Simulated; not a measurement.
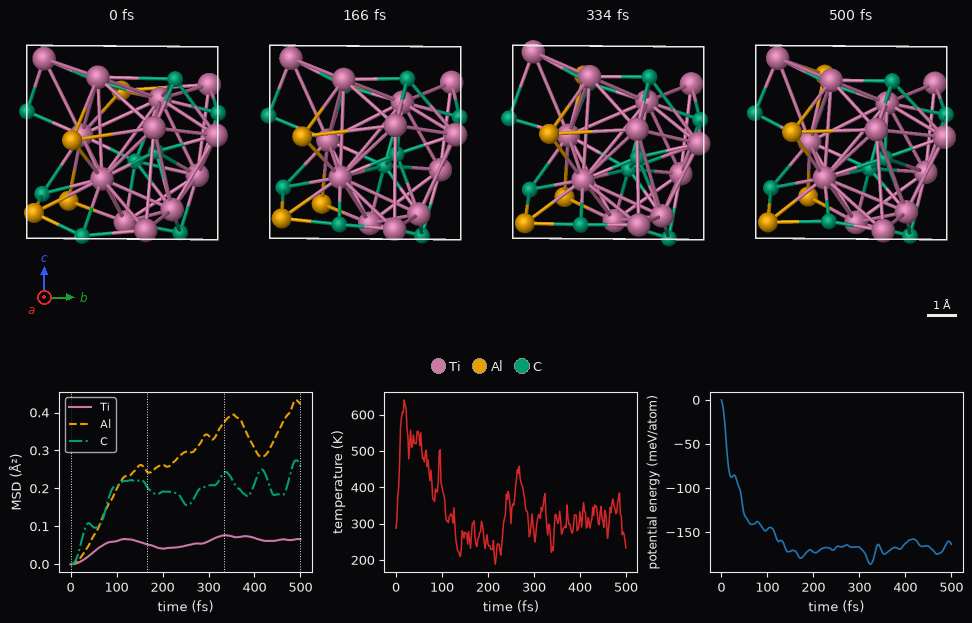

First-principles dynamics of an amorphous cell of composition Ti3AlC2 (24 atoms in the cell), 500 fs long. It starts from the last geometry of an earlier run, with fresh velocities. Frames and the history of the run. A ball-and-stick model of the simulation cell, seen along the a axis. Bonds to atoms that aren't drawn are left out.

These are results of DFT PBEsol, scalar-relativistic, plane waves, PAW, not measurements. Set-up: plane-wave cutoff 420 eV; k-point mesh 1 × 1 × 1; Fermi-Dirac smearing 0.05 eV; volume 1.08 times that of the relaxed crystal; set temperature 300 K; time step 2 fs.

The input:
```yaml
crystal:
  lattice:
    - [7.033591, 0.238876, 0.113842]
    - [0.238876, 6.746926, -0.020947]
    - [0.113842, -0.020947, 6.797666]
  atoms:
    - { symbol: Ti, position: [0.5210856624, 0.760988307, 0.1545272072] }
    - { symbol: Ti, position: [0.7789311847, 0.6669819915, 0.5770728476] }
    - { symbol: Ti, position: [0.3376313727, 0.6986975882, 0.7282414625] }
    - { symbol: Ti, position: [0.5491027173, 0.9915202599, 0.5412408496] }
    - { symbol: Ti, position: [0.6197548362, 0.3731190602, 0.8375752271] }
    - { symbol: Ti, position: [0.2676951355, 0.5164824599, 0.0880651284] }
    - { symbol: Ti, position: [0.5959832398, 0.394110177, 0.3111492383] }
    - { symbol: Ti, position: [0.0153257622, 0.9561252431, 0.8037662] }
    - { symbol: Ti, position: [0.3504317598, 0.0913102973, 0.9315217686] }
    - { symbol: Ti, position: [0.8842012129, 0.6232075285, 0.0462163368] }
    - { symbol: Ti, position: [0.2906333496, 0.2873113816, 0.5370634306] }
    - { symbol: Ti, position: [0.24205324, 0.8934513087, 0.3329665415] }
    - { symbol: Al, position: [0.0512599682, 0.2191169525, 0.19556065] }
    - { symbol: Al, position: [0.0277550384, 0.4957034385, 0.7692267853] }
    - { symbol: Al, position: [0.7448617467, 0.0386682036, 0.1310531554] }
    - { symbol: Al, position: [0.8886635644, 0.2376471095, 0.5094978958] }
    - { symbol: C, position: [0.8441114565, 0.2902209842, 0.0136886562] }
    - { symbol: C, position: [0.3090226654, 0.3662904644, 0.8171326436] }
    - { symbol: C, position: [0.4776112716, 0.6774130894, 0.4542581092] }
    - { symbol: C, position: [0.2094819901, 0.8032222025, 0.0344443925] }
    - { symbol: C, position: [0.488399203, 0.0814751654, 0.2303381787] }
    - { symbol: C, position: [0.2780475209, 0.0021650588, 0.6573777391] }
    - { symbol: C, position: [0.627668062, 0.777404607, 0.8306704016] }
    - { symbol: C, position: [0.3105564753, 0.5694002806, 0.4031865736] }
  symmetry: { detect: false }
basis:
  ecutwfc: 420
  xc_grid: 1
kpoints:
  mp_grid: { grid: [1, 1, 1], shift: [0.25, 0.25, 0.25] }
hamiltonian:
  xc: pbesol
scf:
  occupations: { method: fermi_dirac, width: 0.05 }
  lower_state_search: "off"
  convergence: { dr2_threshold: 1.0e-05 }
output:
  forces: true
  stress: true
md:
  timestep: 2.0
  n_steps: 250
  ensemble: nvt_langevin
  friction: 0.03
  temperature: 300.0
  initial_velocities: maxwell_boltzmann
  seed: 21999
```

Command:
```bash
dft run input.yaml --threads 2 --pin off --max-ram 5120MiB --backend cpu --events-out ev --progress --plain --runs-dir out
```

What do the frames and curves show?

Answer. In the second half of the run the atoms are, in the root-mean-square, this far from where they began (common drift taken out): Al 0.59 Å, C 0.46 Å, Ti 0.26 Å. Against the typical shortest distance between atoms in the first frame, about 2.0 Å these are wide excursions, but the first-neighbour bonds of the start all hold: the network flexes, or its layers or units shift against each other, without breaking. Over the second half the temperature averages 320 K (spread ±44 K). The potential energy in the second half lies on average 168 meV per atom below the first frame. The first frame is far from relaxed (forces up to 3.7 eV/Å), so much of the motion is the structure settling. The mean pressure there is −5.6 GPa.

Limits of the set-up: the periodic images lie only 6.8 Å apart, so the values are limited by the cell's size.

Cost: 3.1 min on 2 threads of AMD EPYC 9R45 96-Core Processor (Zen 5) (shared host), peak memory 0.62 GiB.
